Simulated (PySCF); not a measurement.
# GeH$_{2}$O: EPR calculation

GeH$_{2}$O, multiplicity 3, computed with UKS B3LYP, IGLO-III on O, def2-TZVP-core on Ge, pcH-1 on H, non-relativistic, mean-field spin-orbit, GIAO (PySCF 2.14.0).

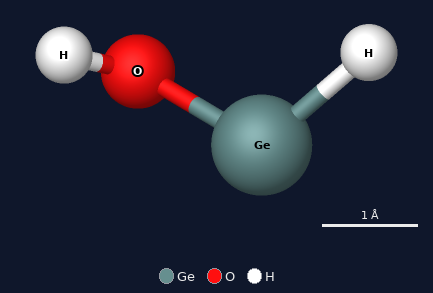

**Figure 1.** The structure (ball-and-stick view, seen at a tilt). Sticks mark near contacts. Bond lengths as drawn: Ge–H 1.57 Å, Ge–O 1.79 Å and H–O 0.97 Å.

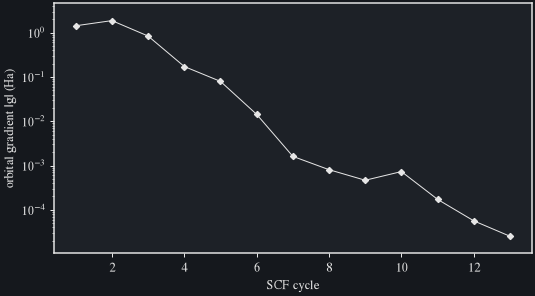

**Figure 2.** Convergence of the self-consistent field: orbital gradient |g| against the SCF cycle. All cycles printed in the log are drawn one after another.

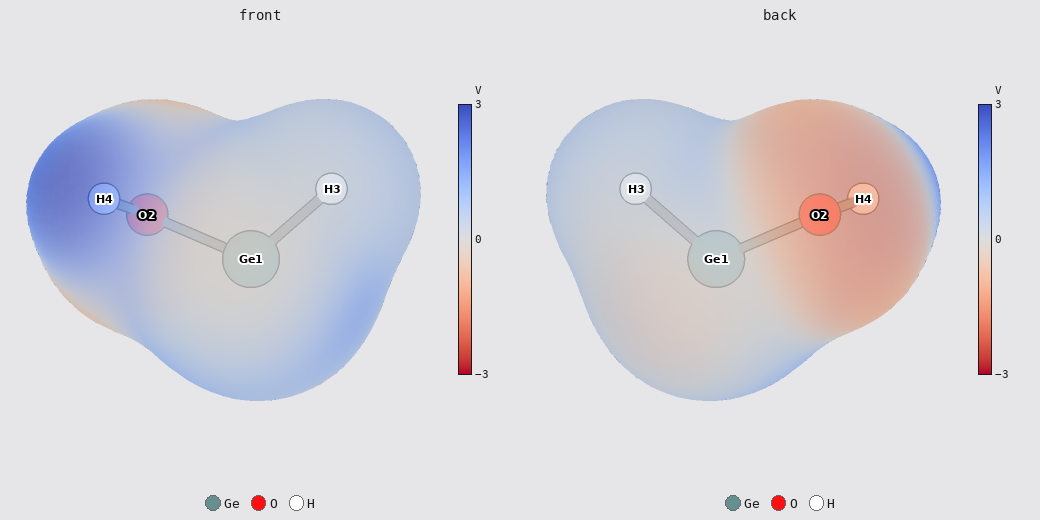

**Figure 3.** The molecular electrostatic potential painted on the density surface at 0.002 e/bohr³, seen face on and from behind; red is negative and blue positive.

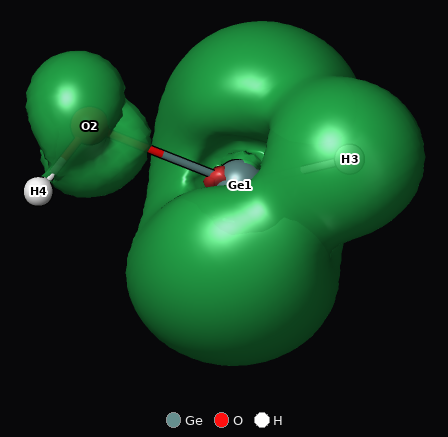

**Figure 4.** Isosurfaces of the spin density at +0.03 (green) and −0.03 e/Å³ (red), seen from the side. The unpaired spin (2 electrons) lies mostly on Ge1 (about 1.5), H3 (about 0.2) and O2 (about 0.2), in electrons by Hirshfeld's partition.

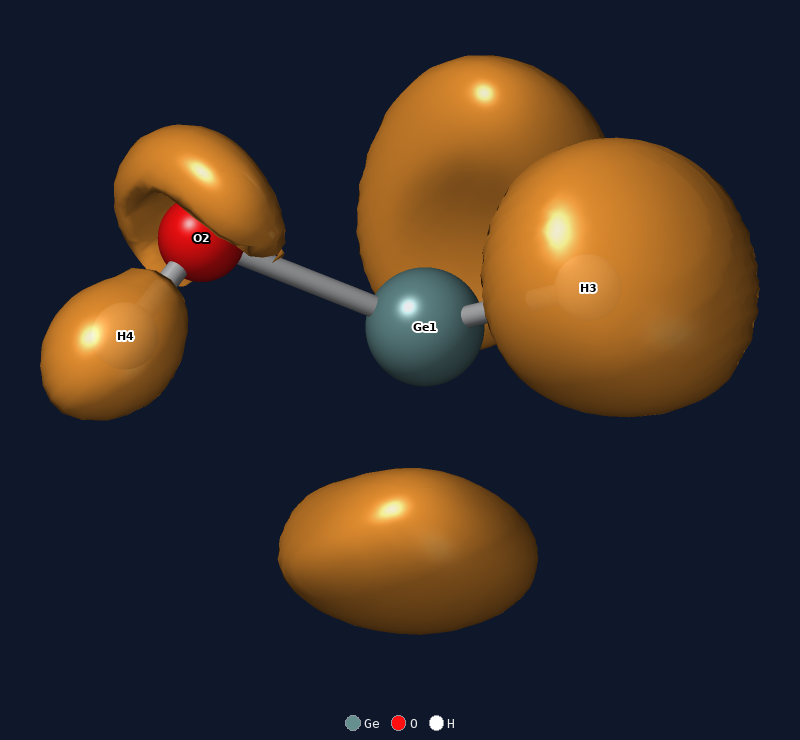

**Figure 5.** Isosurface of the ELF at 0.85 (orange), seen from the side. Core shells and regions of very low density are left out. Profiles from the grid: Ge–O (1.79 Å): the ELF peaks at about 0.85 in the valence shell of O, 0.6 Å from its nucleus, and is about 0.35 at the midpoint. O–H (0.97 Å): the ELF climbs to about 1 towards the hydrogen, as it does in any bond to H (a covalent bond by its length).

These pictures come from the run below.

Input file
```
{"job": {"kind": "epr"}, "charge": 0, "multiplicity": 3}
Ge    -0.507065     0.316420    -0.674823
O      0.949292     0.256970     0.367724
H     -1.147493    -1.077860    -0.986041
H      0.733043     0.474329     1.283002
```

The first line tells a small driver script what to run in PySCF; the rest is the geometry in Å.

Command:
```bash
OMP_NUM_THREADS=1 python <driver script> task.json out
```

What the program printed
```
UKS, coarse grid
  cycle   1  E = -2153.27375376  |g| = 1.43e+00
  cycle   2  E = -2152.07960701  |g| = 1.87e+00
  cycle   3  E = -2153.18513995  |g| = 8.38e-01
  cycle   4  E = -2153.44805393  |g| = 1.72e-01
  cycle   5  E = -2153.45331054  |g| = 7.94e-02
  cycle   6  E = -2153.45452328  |g| = 1.43e-02
  cycle   7  E = -2153.45463056  |g| = 1.61e-03
  cycle   8  E = -2153.45463543  |g| = 8.05e-04
UKS, final grid
  cycle   1  E = -2153.45466956  |g| = 4.65e-04
  cycle   2  E = -2153.45466953  |g| = 7.30e-04
  cycle   3  E = -2153.45466972  |g| = 1.72e-04
  cycle   4  E = -2153.45466974  |g| = 5.63e-05
  cycle   5  E = -2153.45466974  |g| = 2.53e-05
E = -2153.45466974 Eh   <S^2> = 2.0038 (exact 2.0000)
g shifts (ppm)      1          2          3
  rmc          -164       -164       -164
  gc             35         21         -9
  oz_so      -14950       -487       1914
  total      -15078       -629       1742
hyperfine (MHz)  atom isotope    a_iso     a_fc   dipolar eigenvalues
    0  73Ge    -190.84    -195.01    -32.35      0.15     32.19
    1   17O     -21.88     -21.34    -26.82      8.16     18.66
    2    1H     241.58     241.54     -6.41      1.57      4.84
    3    1H      14.08      14.01     -9.47     -3.60     13.07
zero-field splitting (cm-1)  D = -15.5987  E = -0.6706  (spin-spin -0.1268, spin-orbit -15.7217)
```

Results in brief

| quantity | value |
| --- | --- |
| outcome | converged |
| total energy | −2153.454670 hartree |
| ⟨S²⟩ | 2.004 |
| isotropic g | 1.9977 |
| hardware | 1 CPU thread, shared host |
| wall time | 36 s |
| peak memory | 0.66 GiB |

Hardware: one thread of AMD EPYC 7R43. The machine was shared with other jobs.
